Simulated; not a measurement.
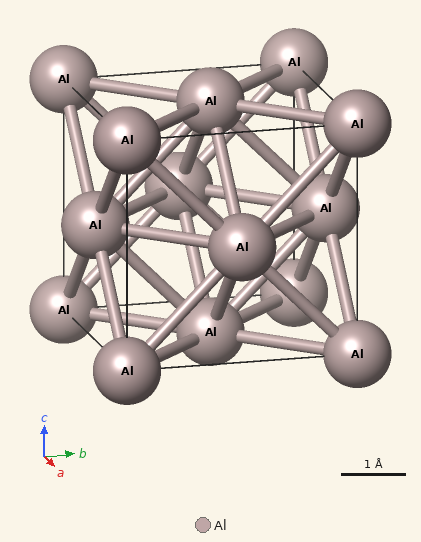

The input geometry (ball-and-stick view of the cell 4 times as large as that of the calculation, set on its symmetry axes, seen slightly off an axis). Near neighbours in the crystal (not all of them lie inside the picture): Al has 12 Al at 2.64 Å.

**Single-point calculation of Al**

The run: single-point calculation of Al (Fm-3m, 1 atom in the cell). Method and program: DFT, PBE, PAW with the program's default frozen-core files, scalar-relativistic, no spin polarisation.

Its volume is 0.79 times that of the source entry. It belongs to a series of runs on one base structure; here: volume scaled by 0.793, to set the pressure.

**Input**
```yaml
crystal:
  lattice:
    - [0.0, 1.8696856688, 1.8696856688]
    - [1.8696856688, 0.0, 1.8696856688]
    - [1.8696856688, 1.8696856688, 0.0]
  atoms:
    - { symbol: Al, position: [0.0, 0.0, 0.0] }
kpoints:
  mp_grid: { grid: [18, 18, 18] }
scf:
  occupations: { method: fermi_dirac, width: 0.08 }
hamiltonian:
  xc: pbe
  pseudopotentials: { kind: paw }
output:
  forces: true
  stress: true
  eigenvalues: true
```

Machine: 1 thread of Intel Xeon (Granite Rapids), 64 GiB of memory available, shared host.

Command:
```bash
dft run input.yaml --threads 1 --pin off --max-ram 3584MiB --backend cpu --events-out ev --progress --plain --runs-dir out
```

**What the program printed**
```
Engine: dft, x86_64-unknown-linux-gnu
Pseudopotentials: kind: paw
Pseudopotential: Al, paw, valence charge 3, recommended cutoff 420 eV (normal), Al.paw
Functional definition: PBE
  parameter kappa = 0.804
  parameter beta = 0.06672455060314922
  exchange = pbe_x(kappa = kappa, mu = beta*pi^2/3)
  correlation = pbe_c(beta = beta)
Crystal: 1 atoms, lattice volume = 13.072 Å³
Basis set: ecut = 420 eV, 259 PW (Γ), exchange–correlation on 36×36×36 points (8 copies of the dense FFT grid, shifted against one another)
Bands: 6, of which v1, the nominal top of the filled ones, is band 2 counted from 1 (1 counted from 0)
Symmetry: 48 space group operations
Space group: Fm-3m (ITA 225), of the structure as read, at distance tolerance 2.4e-5 Å
k-points: 195 of 5832
Non-local potential: Al, projectors of the file, l = 0: 2, l = 1: 2, l = 2: 1
PAW form: soft (Blöchl's): semilocal exchange-correlation on the pseudo side does not see the compensation charge
PAW one-centre angular grid: Al, 110 points (default); XC on 64 Gauss nodes
Initial density: superposition of atomic densities (neutral atoms: chi_scale 0, normalization atom), corrected by the library's trained network
Initial wavefunctions: pseudopotential atomic-orbital guess
Functional: x = pbe(κ = 0.804, μ = 0.2195149727645171), c = pbe(β = 0.06672455060314922)
SCF iter   1: F=—  HF=-537.242320 eV  |F-HF|=—  |Δ(HF+E_count)|=         —  Δρ=1.69e-3  dr2=3.11e-4  ethr=1.77e-3  ⟨swp⟩=5.1  Hψ=10340  notcnv=0
preconditioner: auto → none  [metal: Δε(μ)=0.084 eV  Ē_g=15.402 eV  σ=0.080 eV  W_gap=0.26  n_scr=0 (ndim 8)  ℏωp=17.8 eV  f_vac=0.000  D(μ)=0.34/eV (n_scr^D=0)]
SCF iter   2: F=—  HF=-537.242227 eV  |F-HF|=—  |Δ(HF+E_count)|=   9.29e-5  Δρ=7.97e-4  dr2=6.52e-5  ethr=1.04e-5  ⟨swp⟩=1.0  Hψ=2741  notcnv=0
SCF iter   3: F=—  HF=-537.242214 eV  |F-HF|=—  |Δ(HF+E_count)|=   1.30e-5  Δρ=3.58e-5  dr2=5.97e-8  ethr=2.17e-6  ⟨swp⟩=1.4  Hψ=1191  notcnv=0
iter 4 did not close the SCF: its close was put off for the readings that it lacked (scf_convergence_deferred on its scf_iter line)
SCF iter   4: F=-537.242214 eV  HF=-537.242214 eV  |F-HF|=3.06e-10  |Δ(HF+E_count)|=   7.00e-8  Δρ=3.03e-6  dr2=9.99e-10  ethr=1.99e-9  ⟨swp⟩=1.9  Hψ=1374  notcnv=0
iter 5 did not close the SCF: its close was put off for the readings that it lacked (scf_convergence_deferred on its scf_iter line)
SCF iter   5: F=-537.242214 eV  HF=-537.242214 eV  |F-HF|=4.55e-13  |Δ(HF+E_count)|=  2.89e-10  Δρ=1.75e-7  dr2=1.48e-12  ethr=3.33e-11  ⟨swp⟩=1.1  Hψ=1134  notcnv=0
SCF iter   6: F=-537.242214 eV  HF=-537.242214 eV  |F-HF|=2.27e-13  |Δ(HF+E_count)|=  1.02e-12  Δρ=1.12e-8  dr2=1.38e-14  ethr=1.00e-12  ⟨swp⟩=2.1  Hψ=4134  notcnv=0
SCF 1 converged in 6 iterations: F = -537.242214 eV  dr2 = 1.38e-14
  greatest PAW one-centre occupation: 0.460 electrons in one spin orbital (limit 2), on the Al atom at site 0 (counted from 0), in its partial waves of l = 0
SCF converged after 6 iterations
Free energy (F): -537.242214 eV
Harris-Foulkes:  -537.242214 eV  (|F-HF|=2.27e-13)
Internal energy: -537.235011 eV  (E = F + TS)
E sigma→0 (E₀):  -537.238612 eV
Entropy (-TS):   -0.007203 eV (-7.203 meV/atom)
Fermi energy:    10.581981 eV
--- Per-component energies (eV) ---
  E_band       = 16.451146
  E_kinetic    = 26.780601
  E_local      = 13.436385  (includes V_loc(G=0)·N_el)
  E_nonlocal   = 11.032126
  E_hartree    = 0.189011
  E_xc         = -41.368872
  E_vxc        = -31.075832  (∫ρ·V_xc dr)
  E_paw        = -467.854608  (= ΣΔE_a)
  E_vpaw       = -4.100153  (= ΣTr[D̂ρ^β])
  E_aug_tail   = -0.000003  (compensation charges beyond the density's cutoff)
  E_ewald      = -79.449651
  E_smearing   = -0.007203  (= −TS)
  E_closure    = 0.000000  (closes the sum)
  Σ components = -537.242214   (vs F -537.242214, Δ=0.00e0)
--- Forces (eV/Å), atoms counted from 1 ---
  atom   1  Al    -0.00000000    -0.00000000     0.00000000
  max |Σ_I F_I| component: 1.64e-32 eV/Å
--- Stress (GPa, compression-positive) ---
       30.402940      -0.000000       0.000000
        0.000000      30.402940      -0.000000
        0.000000      -0.000000      30.402940
  P = ⅓ Tr σ = 30.4029 GPa (304.029 kbar)
--- Band table (eV; the first three rows and the last of 195) ---
  k-point 0: bands = ["-2.2332", "24.4661", "24.4661", "24.4661", "28.0405", "28.0405"]
  k-point 1: bands = ["-2.1354", "23.0516", "24.3066", "24.3066", "28.1999", "28.3545"]
  k-point 2: bands = ["-1.8427", "20.6343", "23.9526", "23.9526", "27.9746", "29.1698"]
  k-point 194: bands = ["8.9687", "10.0108", "10.2237", "13.2752", "27.0530", "29.6145"]
```

**Summary**

- outcome: converged
- space group (tolerance 0.01 Å): Fm-3m (225)
- electrons treated: 3
- free energy: −537.2422 eV
- Fermi energy: 10.582 eV
- pressure: 30.40 GPa
- largest force (length of the vector): under 0.001 eV/Å
- wall time: 0.62 s
- peak memory: 0.32 GiB

**Notes**

The cell is under a pressure of 30 GPa at this level, so it is not at its equilibrium volume.
